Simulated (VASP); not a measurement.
# Potential calculation of Si

- system: Si (4 atoms in the cell)
- method: Kohn-Sham DFT of a periodic cell, LDA, VASP PAW LDA potentials, recommended, no spin polarisation (VASP 6.6.1)

The structure was built on a prototype by a generator; it need not be a known phase.

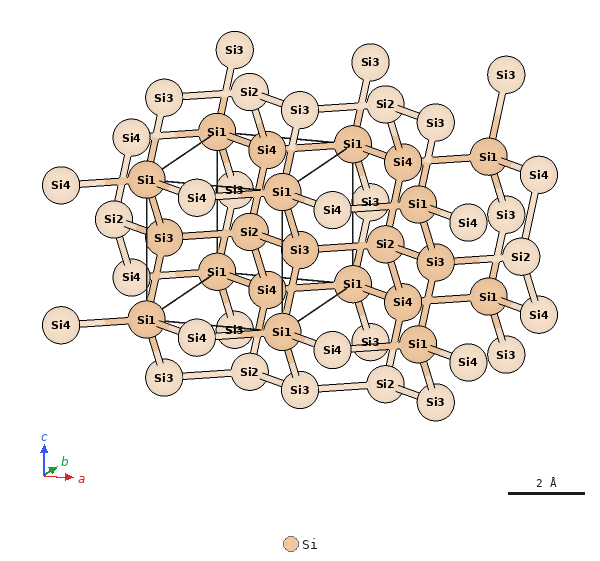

The structure as given in the input (ball-and-stick view of the cell of the calculation, repeated 2 × 1 × 1, seen slightly off an axis; neighbours outside the cell are drawn fainter; atoms are numbered from 1 in the order of the input). An atom can appear more than once, as a periodic image. Near neighbours in the periodic cell (some may lie outside the picture): Si has 4 Si at 2.36 Å.

### INCAR
```
SYSTEM = Si
ALGO = Normal
EDIFF = 1E-6
ENCUT = 220
GGA = CA
ISIF = 2
ISMEAR = 0
LASPH = .True.
LCHARG = .True.
LREAL = .False.
LVHAR = .True.
LWAVE = .False.
NELM = 80
PREC = Accurate
SIGMA = 0.02
```

### KPOINTS
```
k-points
0
Gamma
  3 2 3
  0 0 0
```

### POSCAR
```
Si                                      
1.0
    3.8520799298      0.0000000000      0.0000000000
    0.0000000000      5.4476636800      0.0000000000
    0.0000000000      0.0000000000      3.8473504747
  Si            
     4
Direct
     0.0000000000000000    0.9999271402132511    0.0000000000000000
     0.5000000000000000    0.4999271402132511    0.5000000000000000
     0.0000000000000000    0.2500728597867489    0.5000000000000000
     0.5000000000000000    0.7500728597867489    0.0000000000000000
```

Command:
```bash
cat potpaw_LDA.64/Si/POTCAR > POTCAR
mpirun -np 1 vasp_std > vasp.out
```

### OSZICAR
```
N       E                     dE             d eps       ncg     rms          rms(c)
DAV:   1     0.806256207672E+01    0.80626E+01   -0.36138E+03   192   0.533E+02
DAV:   2    -0.226524977389E+02   -0.30715E+02   -0.28346E+02   252   0.997E+01
DAV:   3    -0.238663817063E+02   -0.12139E+01   -0.11983E+01   248   0.193E+01
DAV:   4    -0.238795727014E+02   -0.13191E-01   -0.13183E-01   224   0.255E+00
DAV:   5    -0.238799065880E+02   -0.33389E-03   -0.33387E-03   244   0.304E-01    0.846E+00
DAV:   6    -0.234934368624E+02    0.38647E+00   -0.19484E-01   200   0.237E+00    0.514E+00
DAV:   7    -0.233149104105E+02    0.17853E+00   -0.38973E-01   204   0.340E+00    0.318E-01
DAV:   8    -0.233148130807E+02    0.97330E-04   -0.21142E-02   200   0.956E-01    0.775E-02
DAV:   9    -0.233147454773E+02    0.67603E-04   -0.53025E-04   232   0.138E-01    0.725E-02
DAV:  10    -0.233147749054E+02   -0.29428E-04   -0.33178E-05   220   0.400E-02    0.409E-02
DAV:  11    -0.233147746202E+02    0.28511E-06   -0.11776E-06   164   0.734E-03
   1 F= -.23314775E+02 E0= -.23314775E+02  d E =-.101470E-19
```

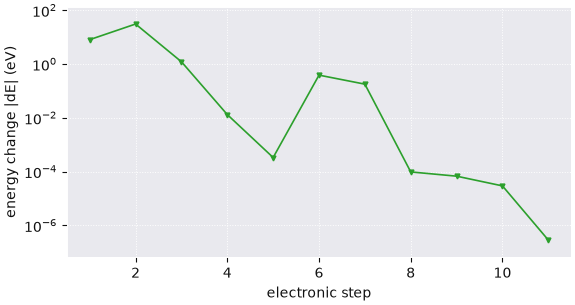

Convergence of the self-consistent field: energy change |dE| against the electronic step. It takes 11 electronic steps. The density is held fixed in the first few steps, and dE rises again when its update begins.

### Parts of OUTCAR
```
SYSTEM = Si
   EDIFF = 1E-6
   ENCUT = 220
   GGA = CA
   ISIF = 2
   ISMEAR = 0
   LASPH = .True.
   LREAL = .False.
   NELM = 80
   PREC = Accurate

 ion  position               nearest neighbor table
   1  0.000  1.000  0.000-   3 2.36   3 2.36   4 2.36   4 2.36
   2  0.500  0.500  0.500-   4 2.36   4 2.36   3 2.36   3 2.36
   3  0.000  0.250  0.500-   1 2.36   1 2.36   2 2.36   2 2.36
   4  0.500  0.750  0.000-   2 2.36   2 2.36   1 2.36   1 2.36

  LATTYP: Found a simple orthorhombic cell.
 ALAT       =     3.8473504747
 B/A-ratio  =     1.0012292759
 C/A-ratio  =     1.4159520210

  Lattice vectors:

 A1 = (   0.0000000000,   0.0000000000,   3.8473504747)
 A2 = (   3.8520799298,   0.0000000000,   0.0000000000)
 A3 = (   0.0000000000,   5.4476636800,   0.0000000000)

Analysis of symmetry for initial positions (statically):
=====================================================================
 Subroutine PRICEL returns following result:

  LATTYP: Found a body centered orthorhombic cell.
 ALAT       =     3.8473504747
 B/A-ratio  =     1.0012292759
 C/A-ratio  =     1.4159520210

  Lattice vectors:

 A1 = (  -1.9260399649,  -2.7238318400,  -1.9236752373)
 A2 = (   1.9260399649,  -2.7238318400,   1.9236752373)
 A3 = (  -1.9260399649,   2.7238318400,   1.9236752373)

   2 primitive cells build up your supercell.

 Routine SETGRP: Setting up the symmetry group for a
 simple orthorhombic supercell.

 Subroutine GETGRP returns: Found  8 space group operations
 (whereof  4 operations were pure point group operations)
 out of a pool of  8 trial point group operations.

The static configuration has the point symmetry C_2v.
 The point group associated with its full space group is D_2h.

Analysis of symmetry for dynamics (positions and initial velocities):
=====================================================================
 Subroutine PRICEL returns following result:

  LATTYP: Found a body centered orthorhombic cell.
 ALAT       =     3.8473504747
 B/A-ratio  =     1.0012292759
 C/A-ratio  =     1.4159520210

  Lattice vectors:

 A1 = (  -1.9260399649,  -2.7238318400,  -1.9236752373)
 A2 = (   1.9260399649,  -2.7238318400,   1.9236752373)
 A3 = (  -1.9260399649,   2.7238318400,   1.9236752373)

   2 primitive cells build up your supercell.

 Routine SETGRP: Setting up the symmetry group for a
 simple orthorhombic supercell.

 Subroutine GETGRP returns: Found  8 space group operations
 (whereof  4 operations were pure point group operations)
 out of a pool of  8 trial point group operations.

The dynamic configuration has the point symmetry C_2v.
 The point group associated with its full space group is D_2h.

 Subroutine INISYM returns: Found  8 space group operations
 (whereof  4 operations are pure point group operations),
 and found     2 'primitive' translations

----------------------------------------------------------------------------------------

                                     Primitive cell

  volume of cell :      40.3680

  direct lattice vectors                    reciprocal lattice vectors
    -1.926039965 -2.723831840 -1.923675237    -0.259600013 -0.183564930  0.000000000
     1.926039965 -2.723831840  1.923675237     0.000000000 -0.183564930  0.259919133
    -1.926039965  2.723831840  1.923675237    -0.259600013  0.000000000  0.259919133

  length of vectors
     3.850898111  3.850898111  3.850898111     0.317943785  0.318204398  0.367355580

  position of ions in fractional coordinates (direct lattice)
     0.000072860  0.000072860  0.000000000
     0.749927140  0.249927140  0.500000000

  ion indices of the primitive-cell ions
   primitive index   ion index
                 1           1
                 2           4

----------------------------------------------------------------------------------------

 KPOINTS: k-points

Automatic generation of k-mesh.
 Grid dimensions read from file:
 generate k-points for:    3    2    3

 Generating k-lattice:

  Cartesian coordinates                     Fractional coordinates (reciprocal lattice)
     0.086533338  0.000000000  0.000000000     0.333333333  0.000000000  0.000000000
     0.000000000  0.091782465  0.000000000     0.000000000  0.500000000  0.000000000
     0.000000000  0.000000000  0.086639711     0.000000000  0.000000000  0.333333333

  Length of vectors
     0.086533338  0.091782465  0.086639711

  Shift w.r.t. Gamma in fractional coordinates (k-lattice)
     0.000000000  0.000000000  0.000000000

 Subroutine IBZKPT returns following result:
 ===========================================

 Found      8 irreducible k-points:

 Following reciprocal coordinates:
            Coordinates               Weight
  0.000000  0.000000  0.000000      1.000000
  0.333333  0.000000  0.000000      2.000000
  0.000000  0.500000  0.000000      1.000000
  0.333333  0.500000  0.000000      2.000000
  0.000000  0.000000  0.333333      2.000000
  0.333333  0.000000  0.333333      4.000000
  0.000000  0.500000  0.333333      2.000000
  0.333333  0.500000  0.333333      4.000000
   k-points           NKPTS =      8   k-points in BZ     NKDIM =      8   number of bands    NBANDS=     12
   number of dos      NEDOS =    301   number of ions     NIONS =      4
   total plane-waves  NPLWV =  11200
   dimension x,y,z NGX =    20 NGY =   28 NGZ =   20
   dimension x,y,z NGXF=    40 NGYF=   56 NGZF=   40
   ions per type =               4
   NGX,Y,Z   is equivalent  to a cutoff of   8.63,  8.54,  8.64 a.u.
   NGXF,Y,Z  is equivalent  to a cutoff of  17.26, 17.09, 17.28 a.u.
 SYSTEM =  Si
   PREC   = accura    normal or accurate (medium, high low for compatibility)
   ISTART =      0    job   : 0-new  1-cont  2-samecut
   ICHARG =      2    charge: 1-file 2-atom 10-const
   ISPIN  =      1    spin polarized calculation?
   LNONCOLLINEAR =      F non collinear calculations
   LSORBIT =      F    spin-orbit coupling
   LASPH  =      T    aspherical Exc in radial PAW
   ENCUT  =  220.0 eV  16.17 Ry    4.02 a.u.   4.66  6.59  4.65*2*pi/ulx,y,z
   NELM   =     80;   NELMIN=  2; NELMDL= -5     # of ELM steps
   EDIFF  = 0.1E-05   stopping-criterion for ELM
   LREAL  =      F    real-space projection
   EDIFFG = 0.1E-04   stopping-criterion for IOM
   NSW    =      0    number of steps for IOM
   IBRION =     -1    ionic relax: 0-MD 1-quasi-New 2-CG
   NFREE  =      0    steps in history (QN), initial steepest desc. (CG)
   ISIF   =      2    stress and relaxation
   ISYM   =      2    0-nonsym 1-usesym 2-fastsym
   POTIM  = 0.5000    time-step for ionic-motion
   TEBEG  =    0.0;   TEEND  =   0.0 temperature during run
   PSTRESS=    0.0 pullay stress
   NELECT =      16.0000    total number of electrons
   NUPDOWN=      -1.0000    fix difference up-down
   EMIN   =  10.00;   EMAX   =-10.00  energy-range for DOS
   EFERMI =   0.00;   METHOD = LEGACY
   ISMEAR =     0;   SIGMA  =   0.02  broadening in eV -4-tet -1-fermi 0-gaus
   EFERMI_NEDOS =   21; number of points for ismear=-14 and -15
   IALGO  =     38    algorithm
   IMIX   =      4    mixing-type and parameters
     AMIX     =   0.40;   BMIX     =  1.00
     AMIX_MAG =   1.60;   BMIX_MAG =  1.00
  volume/ion in A,a.u.               =      20.18       136.21
  Fermi-wavevector in a.u.,A,eV,Ry     =   0.954463  1.803673 12.394900  0.910999
  Thomas-Fermi vector in A             =   2.083212
   LORBIT       =      0    0 simple, 1 ext, 2 COOP (PROOUT), +10 PAW based schemes
   GGA     = CA    functional components
   LHFCALC =     F    Hartree Fock is set to
   AEXX    =    0.0000 exact exchange contribution
   IVDW    =     0    specifies the selected vdW correction
   LEPSILON=     F    determine dielectric tensor
   LRPA    =     F    only Hartree local field effects (RPA)
 non-spin polarized calculation
 Gauss-broadening in eV      SIGMA  =   0.02
  energy-cutoff  :      220.00
  volume of cell :       80.74
 maximum number of plane-waves:       609
 NGX is ok and might be reduce to    18
   NGX =  9   NGY = 13   NGZ =  9

 number of electron      15.9999982 magnetization

 Free energy of the ion-electron system (eV)
  ---------------------------------------------------
  ext. energy  EPLUGINS =         0.00000000
  ---------------------------------------------------
  free energy    TOTEN  =       -23.31477462 eV

  energy without entropy =      -23.31477462  energy(sigma->0) =      -23.31477462

 E-fermi :   5.8776     XC(G=0):  -9.5636     alpha+bet :-11.9900

 val. band max:        5.7532855652   @ k =   0.0000   0.0000   0.0000
 cond. band min:       6.3318134744   @ k =   0.0000   0.0000   0.0000
 fundamental gap:      0.5785279093
 Fermi energy:         5.8776456555

 k-point     1 :       0.0000    0.0000    0.0000
  band No.  band energies     occupation
      1      -6.1870      2.00000
      2      -2.0720      2.00000
      3      -2.0668      2.00000
      4       2.8870      2.00000
      5       2.9025      2.00000
      6       5.7329      2.00000
      7       5.7429      2.00000
      8       5.7533      2.00000
      9       6.3318      0.00000
     10       6.3496      0.00000
     11       8.2453      0.00000
     12       8.2475      0.00000

 k-point     2 :       0.3333    0.0000    0.0000
  band No.  band energies     occupation
      1      -5.2433      2.00000
      2      -2.9409      2.00000
      3      -1.0277      2.00000
      4       1.3034      2.00000
      5       2.0044      2.00000
      6       3.3041      2.00000
      7       3.6427      2.00000
      8       5.1890      2.00000
      9       7.2119      0.00000
     10       8.6800      0.00000
     11       9.2525      0.00000
     12       9.5040      0.00000

 k-point     3 :       0.0000    0.5000    0.0000
  band No.  band energies     occupation
      1      -5.1117      2.00000
      2      -5.1117      2.00000
      3       2.1998      2.00000
      4       2.1998      2.00000
      5       3.8483      2.00000
      6       3.8483      2.00000
      7       3.8628      2.00000
      8       3.8628      2.00000
      9       6.7708      0.00000
     10       6.7708      0.00000
     11       8.7645      0.00000
     12       8.7645      0.00000

 k-point     4 :       0.3333    0.5000    0.0000
  band No.  band energies     occupation
      1      -4.3192      2.00000
      2      -4.3192      2.00000
      3      -0.3680      2.00000
      4      -0.3680      2.00000
      5       4.1490      2.00000
      6       4.1490      2.00000
      7       4.3467      2.00000
      8       4.3467      2.00000
      9       7.7530      0.00000
     10       7.7530      0.00000
     11       8.9392      0.00000
     12       8.9392      0.00000

 k-point     5 :       0.0000    0.0000    0.3333
  band No.  band energies     occupation
      1      -5.2406      2.00000
      2      -2.9321      2.00000
      3      -1.0304      2.00000
      4       1.3050      2.00000
      5       2.0087      2.00000
      6       3.3090      2.00000
      7       3.6297      2.00000
      8       5.1802      2.00000
      9       7.1967      0.00000
     10       8.6642      0.00000
     11       9.2411      0.00000
     12       9.4959      0.00000

 k-point     6 :       0.3333    0.0000    0.3333
  band No.  band energies     occupation
      1      -4.2927      2.00000
      2      -1.9476      2.00000
      3      -1.9413      2.00000
      4       0.7225      2.00000
      5       2.0775      2.00000
      6       2.0782      2.00000
      7       3.3175      2.00000
      8       3.3198      2.00000
      9       6.3639      0.00000
     10       7.6293      0.00000
     11       8.3995      0.00000
     12       8.4023      0.00000

 k-point     7 :       0.0000    0.5000    0.3333
  band No.  band energies     occupation
      1      -4.3157      2.00000
      2      -4.3157      2.00000
      3      -0.3626      2.00000
      4      -0.3626      2.00000
      5       4.1442      2.00000
      6       4.1442      2.00000
      7       4.3351      2.00000
      8       4.3351      2.00000
      9       7.7406      0.00000
     10       7.7406      0.00000
     11       8.9416      0.00000
     12       8.9416      0.00000

 k-point     8 :       0.3333    0.5000    0.3333
  band No.  band energies     occupation
      1      -3.4679      2.00000
      2      -3.4679      2.00000
      3      -0.4760      2.00000
      4      -0.4760      2.00000
      5       1.5689      2.00000
      6       1.5689      2.00000
      7       3.6554      2.00000
      8       3.6554      2.00000
      9       8.1747      0.00000
     10       8.1747      0.00000
     11      10.3070      0.00000
     12      10.3070      0.00000

------------------------ aborting loop because EDIFF is reached ----------------------------------------

  FORCE on cell =-STRESS in cart. coord.  units (eV):
  Direction    XX          YY          ZZ          XY          YZ          ZX
  --------------------------------------------------------------------------------------
  -------------------------------------------------------------------------------------
  Total       -0.1026504     -2.2832781     -0.0016524      0.0000000      0.0000000      0.0000000
  in kB       -2.0370609    -45.3108354     -0.0327913      0.0000000      0.0000000      0.0000000
  external PRESSURE =     -15.7935625 kB  Pullay stress =       0.0000000 kB

 VOLUME and BASIS-vectors are now :
 -----------------------------------------------------------------------------
  energy-cutoff  :      220.00
  volume of cell :       80.74
      direct lattice vectors                 reciprocal lattice vectors
     3.852079930  0.000000000  0.000000000     0.259600013  0.000000000  0.000000000
     0.000000000  5.447663680  0.000000000     0.000000000  0.183564930  0.000000000
     0.000000000  0.000000000  3.847350475     0.000000000  0.000000000  0.259919133

 POSITION                                       TOTAL-FORCE (eV/Angst)
 -----------------------------------------------------------------------------------
      0.00000      5.44727      0.00000         0.000000     -0.000348      0.000000
      1.92604      2.72343      1.92368        -0.000000     -0.000348      0.000000
      0.00000      1.36231      1.92368         0.000000      0.000348      0.000000
      1.92604      4.08614      0.00000         0.000000      0.000348      0.000000
 -----------------------------------------------------------------------------------
    total drift:                                0.000000      0.000000     -0.000000

  FREE ENERGIE OF THE ION-ELECTRON SYSTEM (eV)
  ---------------------------------------------------
  free  energy   TOTEN  =       -23.3147746202 eV

  energy  without entropy=      -23.3147746202  energy(sigma->0) =      -23.31477462
```

### CONTCAR
```
Si
   1.00000000000000
     3.8520799297999999    0.0000000000000000    0.0000000000000000
     0.0000000000000000    5.4476636799999998    0.0000000000000000
     0.0000000000000000    0.0000000000000000    3.8473504746999998
  Si
     4
Direct
     0.0000000000000000    0.9999271402132521    0.0000000000000000
     0.5000000000000000    0.4999271402132521    0.5000000000000000
     0.0000000000000000    0.2500728597867479    0.5000000000000000
     0.5000000000000000    0.7500728597867479    0.0000000000000000

  0.00000000E+00  0.00000000E+00  0.00000000E+00
  0.00000000E+00  0.00000000E+00  0.00000000E+00
  0.00000000E+00  0.00000000E+00  0.00000000E+00
  0.00000000E+00  0.00000000E+00  0.00000000E+00
```

### Results in brief

- outcome: converged
- space group (tolerance 0.01 Å): Fd-3m (227)
- electrons treated: 16
- free energy: −23.3148 eV
- gap on the k-point mesh: 0.58 eV
- pressure: −1.58 GPa
- largest force (length of the vector): under 0.001 eV/Å
- hardware: 1 thread of Intel Xeon (Emerald Rapids), 450 GiB of memory available, shared host
- wall time: 3 s
- peak memory: 0.11 GiB
